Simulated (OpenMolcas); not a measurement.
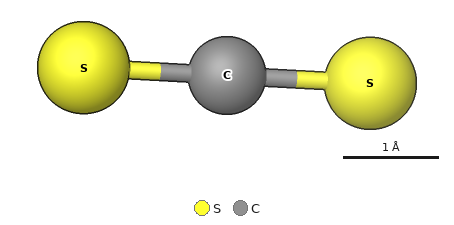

**Figure 1.** The structure as given in the input (ball-and-stick view, seen at a tilt).

Excited-state calculation, with input and output: CS2 (part 1 of 3)

System: CS2, SMILES S=C=S.
Method: CASSCF/ANO-RCC-VDZP, DKH2 (OpenMolcas 26.06).

The geometry comes from this level: PBE0-D4/def2-TZVP.

## Input
```
* CS2 CASSCF
&GATEWAY
Coord
3
angstrom
S        1.357000      -0.156000       0.729100
C        0.000000       0.000000       0.000000
S       -1.357000       0.156000      -0.729100
Basis=ANO-RCC-MB
Group=NoSym
&SEWARD
&RASSCF
FileOrb=$CurrDir/step1.ScfOrb
Spin=1
Nactel=10 0 0
Inactive=14
Ras2=9
CIRoot=3 3 1
OrbListing=Nothing
>>> COPY $Project.RunFile RUNFIL1
>>> COPY $Project.RasOrb INPORB
&GATEWAY
Coord
3
angstrom
S        1.357000      -0.156000       0.729100
C        0.000000       0.000000       0.000000
S       -1.357000       0.156000      -0.729100
Basis=ANO-RCC-VDZP
Group=NoSym
&SEWARD
>>> COPY $Project.RunFile RUNFIL2
&EXPBAS
&RASSCF
FileOrb=$Project.ExpOrb
Spin=1
Nactel=10 0 0
Inactive=14
Ras2=9
CIRoot=3 3 1
OrbListing=Nothing
```

Hardware: 1 thread of Intel Xeon @ 2.50GHz (Skylake/Cascade Lake), 192 GiB of memory available, shared host.

Launched with:
```bash
export MOLCAS_MEM=1860
pymolcas step2.inp > step2.log
```

## What the program printed
```
--- Start Module: gateway ---

                                              &GATEWAY

                       available to each process: 1.9 GB of memory, 1 thread

++    Symmetry information:
      ---------------------

                    Character Table for C1

                             E
                    a        1  x, y, xy, Rz, z, xz, Ry, yz, Rx, I
--

++    Basis set information:
      ----------------------

      Basis set label: S.ANO-RCC...3S2P.

      Electronic valence basis set:
      ------------------
      Associated Effective Charge  16.000000 au
      Associated Actual Charge     16.000000 au
      Nuclear Model: Point charge

      Shell  nPrim  nBasis  Cartesian Spherical Contaminant
         s      17       3        X
         p      12       2        X

      Basis set label: C.ANO-RCC...2S1P.

      Electronic valence basis set:
      ------------------
      Associated Effective Charge   6.000000 au
      Associated Actual Charge      6.000000 au
      Nuclear Model: Point charge

      Shell  nPrim  nBasis  Cartesian Spherical Contaminant
         s      14       2        X
         p       9       1        X

      Basis set label: S.ANO-RCC...3S2P.

      Electronic valence basis set:
      ------------------
      Associated Effective Charge  16.000000 au
      Associated Actual Charge     16.000000 au
      Nuclear Model: Point charge

      Shell  nPrim  nBasis  Cartesian Spherical Contaminant
         s      17       3        X
         p      12       2        X
--

++    Molecular structure info:
      -------------------------

                    ************************************************
                    **** Cartesian Coordinates / bohr, angstrom ****
                    ************************************************

     Center  Label                x              y              z                     x              y              z
        1      S1               2.564358      -0.294797       1.377799              1.357000      -0.156000       0.729100
        2      C2               0.000000       0.000000       0.000000              0.000000       0.000000       0.000000
        3      S3              -2.564358       0.294797      -1.377799             -1.357000       0.156000      -0.729100

                    ***************************************
                    *    InterNuclear Distances / bohr    *
                    ***************************************

               1 S1            2 C2            3 S3
    1 S1       0.000000
    2 C2       2.925948        0.000000
    3 S3       5.851895        2.925948        0.000000

                    *******************************************
                    *    InterNuclear Distances / angstrom    *
                    *******************************************

               1 S1            2 C2            3 S3
    1 S1       0.000000
    2 C2       1.548345        0.000000
    3 S3       3.096690        1.548345        0.000000

                    **************************************
                    *    Valence Bond Angles / degree    *
                    **************************************
                          Atom centers                 Phi
                      1 S1       2 C2       3 S3       180.00
--

            Nuclear Potential Energy            109.36627336 au

--- Stop Module: gateway /rc=_RC_ALL_IS_WELL_ ---

--- Start Module: seward ---

                                              &SEWARD

                       available to each process: 1.9 GB of memory, 1 thread

               SEWARD will generate:
                  Multipole Moment integrals up to order  2
                  Kinetic Energy integrals
                  Nuclear Attraction integrals (point charge)
                  One-Electron Hamiltonian integrals
                  Velocity integrals
                  Relativistic Douglas-Kroll-Hess integrals:
                    - Parametrization         : EXP
                    - DKH order of Hamiltonian: 2
                    - DKH order of Properties : 0
                         - multipole moment operators
                         - electric potential operators
                         - contact operators
                  Orbital angular momentum around (  0.0000   0.0000   0.0000 )
                  Velocity quadrupole around (  0.0000   0.0000   0.0000 )
                  Atomic mean-field integrals
                  Two-Electron Repulsion integrals

                   Integrals are discarded if absolute value <: 1.00E-14
                   Integral cutoff threshold is set to       <: 1.00E-16

            Nuclear Potential Energy            109.36627336 au

      Basis set specifications :
      Symmetry species         a
      Basis functions           23

--- Stop Module: seward /rc=_RC_ALL_IS_WELL_ ---
--- Module seward spent 1 second ---

--- Start Module: rasscf ---

                                              &RASSCF

                       available to each process: 1.9 GB of memory, 1 thread

      Header of the ONEINT file:
      --------------------------

      OrdInt status: non-squared

      Cartesian coordinates in angstrom:
      -----------------------------------------------------
      No.  Label        X            Y            Z
      -----------------------------------------------------
       1   S1         1.35700000  -0.15600000   0.72910000
       2   C2         0.00000000   0.00000000   0.00000000
       3   S3        -1.35700000   0.15600000  -0.72910000
      -----------------------------------------------------
      Nuclear repulsion energy =  109.36627336

++    Wave function specifications:
      -----------------------------

      Number of closed shell electrons          28
      Number of electrons in active shells      10
      Max number of holes in RAS1 space          0
      Max nr of electrons in RAS3 space          0
      Number of inactive orbitals               14
      Number of active orbitals                  9
      Number of secondary orbitals               0
      Spin quantum number                      0.0
      State symmetry                             1
--

++    Orbital specifications:
      -----------------------

      Symmetry species                           1
                                                 a
      Frozen orbitals                            0
      Inactive orbitals                         14
      Active orbitals                            9
      RAS1 orbitals                              0
      RAS2 orbitals                              9
      RAS3 orbitals                              0
      Secondary orbitals                         0
      Deleted orbitals                           0
      Number of basis functions                 23
--

++    CI expansion specifications:
      ----------------------------

      Number of CSFs                          5292
      Number of spin combinations             8001
      Number of determinants                 15876
      Number of root(s) required                 3
      Root chosen for geometry opt.              3
      CI roots used                              1     2     3
      weights                                0.333 0.333 0.333
      highest root included in the CI            3
      max. size of the explicit Hamiltonian    200
--

++    Optimization specifications:
      ----------------------------

      RASSCF algorithm: Conventional
      Maximum number of macro iterations       200
      Maximum number of SX iterations          100
      Threshold for RASSCF energy            1.000E-08
      Threshold for max MO rotation          1.000E-01
      Threshold for max BLB element          1.000E-04
      Level shift parameter                  5.000E-01
      Make Quasi-Newton update
--

      The MO-coefficients are taken from the file:
      step1.ScfOrb
      Title: SCF orbitals

      Total molecular charge    0.00

      ************************************************************************************************************************
      *                                            Wave function control section                                             *
      ************************************************************************************************************************

                                         RASSCF iterations: Energy and convergence statistics
                                         ----------------------------------------------------

          iter iter root      energy       change     param      element    value   shift minimum  type update hh:mm:ss
 Nr of preliminary CI iterations:   5
        1   1   10    0  -834.92582636    0.00E+00  -4.25E-01*  13  23 1 -6.47E-02*  0.03   0.00    SX    NO    0:00:00
        2   4    8    0  -834.93832457   -1.25E-02*  8.61E-02   14  22 1  7.64E-03*  0.03   0.00    SX    NO    0:00:00
        3   1    7    0  -834.93884246   -5.18E-04*  1.95E-02   14  22 1  2.35E-03*  0.03   0.00    SX    NO    0:00:00
        4   4    6    0  -834.93890163   -5.92E-05* -8.97E-03   14  22 1  2.07E-03*  0.03   0.00    SX    NO    0:00:00
        5   3    6    0  -834.93891002   -8.39E-06*  4.10E-03   14  22 1  7.28E-04*  0.03   1.46    LS   YES    0:00:00
        6   4    5    0  -834.93891097   -9.52E-07*  1.12E-04   13  23 1  2.79E-04*  0.03   1.03    QN   YES    0:00:00
        7   1    5    0  -834.93891102   -4.57E-08* -4.46E-05   13  23 1  4.53E-05   0.03   1.19    QN   YES    0:00:00
        8   1    3    0  -834.93891102   -1.27E-09   5.29E-06   12  22 1  7.16E-07   0.03   1.00    QN   YES    0:00:00
      Convergence after  8 iterations
        9   1    3    0  -834.93891102   -1.82E-12   5.29E-06   12  22 1  1.87E-07   0.03   1.00    QN   YES    0:00:00

      ************************************************************************************************************************
                                                      Wave function printout:
                       occupation of active orbitals, and spin coupling of open shells (u,d: Spin up or down)
      ************************************************************************************************************************

      Note: transformation to natural orbitals
      has been made, which may change the order of the CSFs.

      printout of CI-coefficients larger than  0.05 for root  1
      energy=    -835.048636
      conf/sym  111111111     Coeff  Weight
             1  222220000   0.93387 0.87212
             3  222202000  -0.10154 0.01031
            19  222udud00  -0.09536 0.00909
            20  222uudd00  -0.12780 0.01633
            56  22u22d000  -0.11110 0.01234
            98  2u2220d00  -0.11110 0.01234
           146  u222ud0d0   0.05531 0.00306
           179  222020200  -0.10154 0.01031
           376  220222000  -0.08428 0.00710
           427  2ud22ud00  -0.07289 0.00531
           529  202220200  -0.08428 0.00710
           772  u22u20dd0   0.05531 0.00306
           811  2uu22dd00  -0.06535 0.00427

      printout of CI-coefficients larger than  0.05 for root  2
      energy=    -834.884859
      conf/sym  111111111     Coeff  Weight
             4  2222u0d00  -0.66629 0.44394
            16  222u2d000   0.66629 0.44394
            59  22u2dud00  -0.11072 0.01226
            60  22u2udd00  -0.08671 0.00752
            97  2u22d2000   0.06333 0.00401
           102  2u22d0200  -0.09326 0.00870
           226  22ud22000   0.09326 0.00870
           229  22ud20200  -0.06333 0.00401
           277  2u2d2ud00   0.11072 0.01226
           378  2202u2d00  -0.08700 0.00757
           430  2ud2ud200  -0.06379 0.00407
           721  2u2u2dd00  -0.08671 0.00752
          1246  2udu22d00  -0.06379 0.00407
          1397  202u2d200  -0.08700 0.00757

      printout of CI-coefficients larger than  0.05 for root  3
      energy=    -834.883238
      conf/sym  111111111     Coeff  Weight
             2  2222ud000  -0.66267 0.43913
            18  222u20d00   0.66267 0.43913
            57  22u2d2000  -0.17853 0.03187
           100  2u22udd00   0.07758 0.00602
           279  2u2d20200   0.17853 0.03187
           530  2022ud200   0.09617 0.00925
           676  22uu2dd00   0.07758 0.00602
          1171  220u22d00   0.09617 0.00925

      Natural orbitals and occupation numbers for root  1
      sym 1:   1.971946   1.958602   1.958602   1.941444   1.941444   0.098614   0.098614   0.014716   0.016019

      Natural orbitals and occupation numbers for root  2
      sym 1:   1.977707   1.935757   1.935757   1.497707   1.497707   0.565179   0.565179   0.011460   0.013550

      Natural orbitals and occupation numbers for root  3
      sym 1:   1.978590   1.931107   1.931107   1.498245   1.498245   0.569417   0.569417   0.010401   0.013471

      ************************************************************************************************************************
      *                                                    Final results                                                     *
      ************************************************************************************************************************

++    Final optimization conditions:
      ------------------------------

      Average CI energy                            -834.93891102
      RASSCF energy for state  3                   -834.88323825
      Super-CI energy                                -0.00000000
      RASSCF energy change                            0.00000000
      Max change in MO coefficients               3.520E-06
      Max non-diagonal density matrix element     5.285E-06
      Maximum BLB matrix element                  1.868E-07
      (orbital pair  12,  22 in symmetry   1)
      Norm of electronic gradient            1.265E-02
--

      Final state energy(ies):
      ------------------------

::    RASSCF root number  1 Total energy:   -835.04863585
::    RASSCF root number  2 Total energy:   -834.88485897
::    RASSCF root number  3 Total energy:   -834.88323825
      Von Neumann Entropy (Root   1) =  0.69854

      Mulliken population analysis for root number:  1
      -----------------------------------------------

++    Molecular charges:
      ------------------

      Mulliken charges per centre
      ---------------------------

                S1      C2      S3
      Total   15.8447  6.3106 15.8447

      N-E      0.1553 -0.3106  0.1553

      Total electronic charge=   38.000000

      Total            charge=   -0.000000
--

      Expectation values of various properties for root number:  1
      -----------------------------------------------------------
```

Cost: the OpenMolcas run behind this (3 atoms in its input) took 15 s (wall time) on one thread of Intel Xeon Platinum 8259CL (Skylake/Cascade Lake). The machine was shared with other jobs, which can slow a run.
